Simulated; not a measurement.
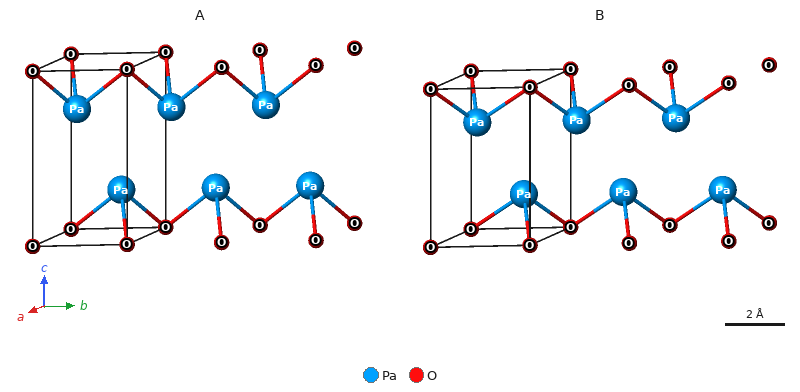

Two geometries of a crystal of Pa2O (built on the antiCdI2 type) (coarse preliminary run), drawn at one scale. One is the start of a relaxation, the other its converged end. The picture is a ball-and-stick view of the cell of the calculation, repeated 1 × 3 × 1 with one cell outlined, seen slightly off an axis.

All numbers below come from an electronic-structure code, DFT LDA, scalar-relativistic, plane waves, PAW. Settings: plane-wave cutoff 420 eV; k-point mesh 6 × 6 × 4; occupations gaussian; smearing width 0.05 eV; collinear spin; cell relaxed at fixed volume; force threshold 0.04 eV/Å; at most 40 steps.

Which one is relaxed?

Answer. Structure A is the relaxed one. The atoms keep their places relative to the cell (all moves are under 0.005 Å). The drawn cell changes at constant volume: a = b 3.414 → 3.244 Å (−5.0 %), c 5.508 → 6.100 Å (+10.7 %). Some distances before and after: Pa–Pa 3.369 → 3.565 Å, Pa–Pa 3.405 → 3.593 Å, Pa–Pa 3.414 → 3.244 Å, O–Pa 2.411 → 2.421 Å. Among the angles between lasting bonds that change: Pa–O–Pa 89.8° → 95.8°, O–Pa–O 90.2° → 84.2°, Pa–O–Pa 90.2° → 84.2°. The space group stays P-3m1 (No. 164). The energy falls by 52.0 meV per atom in 6 accepted moves (10 points after the start). Largest force component: 0.8 eV/Å at the start, 0.028 eV/Å at the end. The pressure goes from 1.99 to −1.14 GPa. The line search rejected the trial steps at points 1, 8 of the run. At 2 points the geometry stayed and the basis and grid were re-selected for the new cell (energy shift of 2.2 meV per atom at most each time). The program noted that the starting moments weren't kept. The run took roughly 90 core-seconds on a shared host.
